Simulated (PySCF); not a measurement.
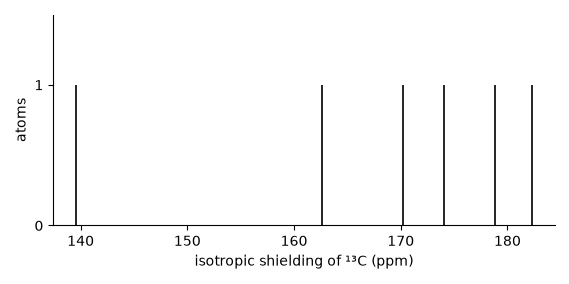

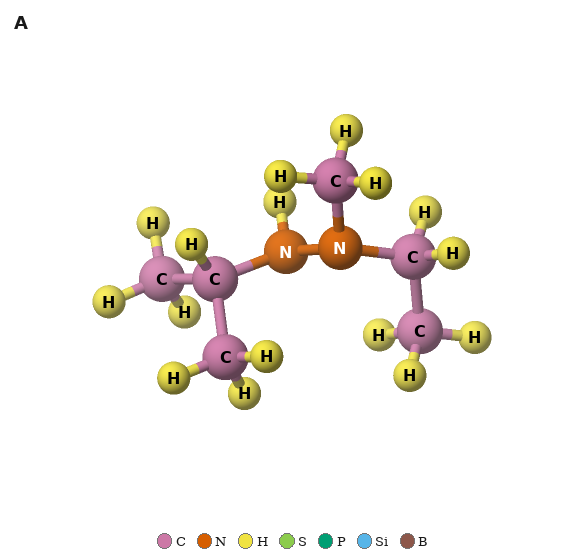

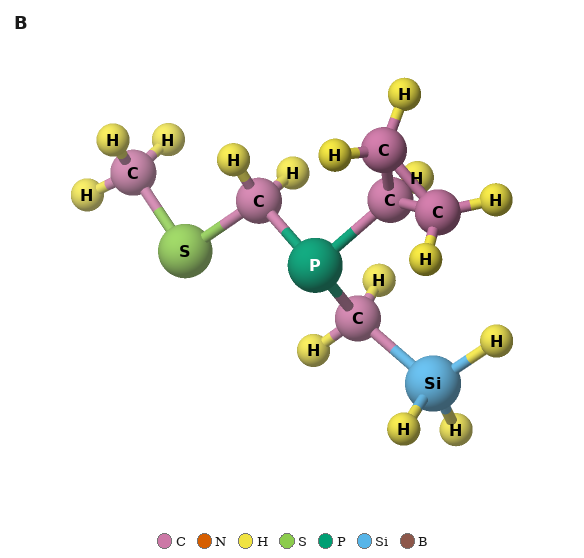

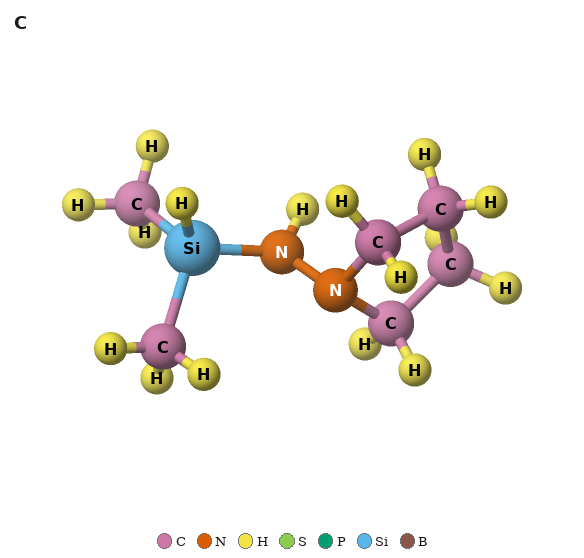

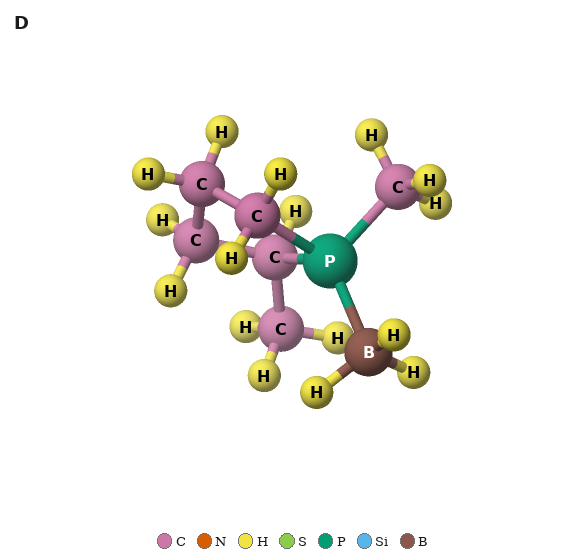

The sticks are computed shieldings of one of the molecules, for one fixed geometry (GFN2-xTB) with near-equal lines merged to their mean. Low shielding means a high chemical shift. Method: GIAO PBE0/pcSseg-1 NMR shielding, non-relativistic, gas phase (PySCF 2.14.0).

Match the spectrum to a structure.

B, `CSCP(C[SiH3])C1CC1`. Its 6 C atoms give lines at 139.6, 162.6, 170.2, 174.1, 178.8, 182.3 ppm.

The geometry is semi-empirical. Around B, P, Si such bond lengths and angles can be off by a tenth of an ångström or more and by several degrees, and values that hang on the shape move with them.

Cost: 4 timed runs behind this (PBE0/pcSseg-1 NMR shielding; inputs of 24 to 25 atoms) needed 39 to 90 s of wall time each, on one thread of Arm Neoverse V1 or Arm Neoverse V2. The hosts were shared with other jobs, which can slow a run.
